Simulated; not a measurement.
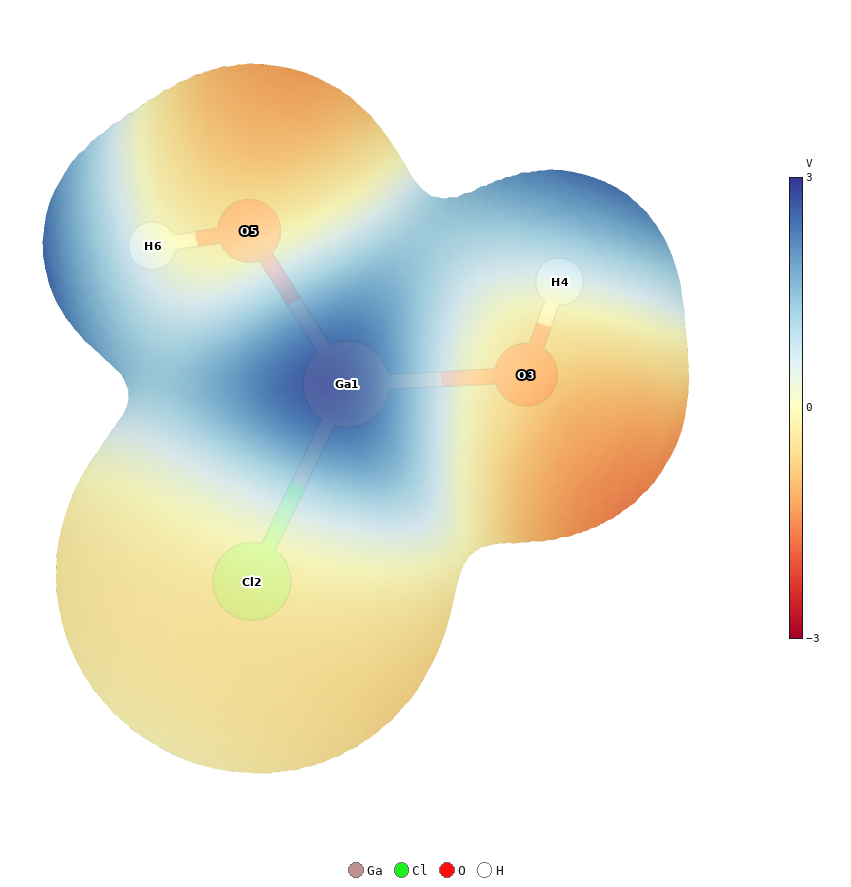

The picture shows: ClGaH2O2. The electrostatic potential painted on the density surface at 0.002 e/bohr³, seen across its widest extent; the colour scale runs from red (negative) to blue (positive).

The calculation used RKS B3LYP-D4/def2-SVP.

```
atom    x (Å)    y (Å)    z (Å)
  Ga   0.0633  -0.2377   0.1003
  Cl  -0.1931   0.1504   2.1924
   O   1.7101  -0.3152  -0.5550
   H   1.7256  -0.4938  -1.5055
   O  -1.3294  -0.4809  -0.9809
   H  -2.1863  -0.4214  -0.5377
```

### Describe the electrostatic potential map.

The most negative region (about −1.6 V, or −37 kcal/mol for a unit charge) lies over O3, the most positive (about +2.6 V, or +60 kcal/mol for a unit charge) over Ga1. O3 is a likely acceptor of a hydrogen bond.

The B3LYP-D4/def2-SVP relaxation behind this (6 atoms in its input) took 43 s (wall time) on one thread of Arm Neoverse V1, with a peak memory of 0.19 GiB. The host was shared, so the time is rough. The program was a development build.
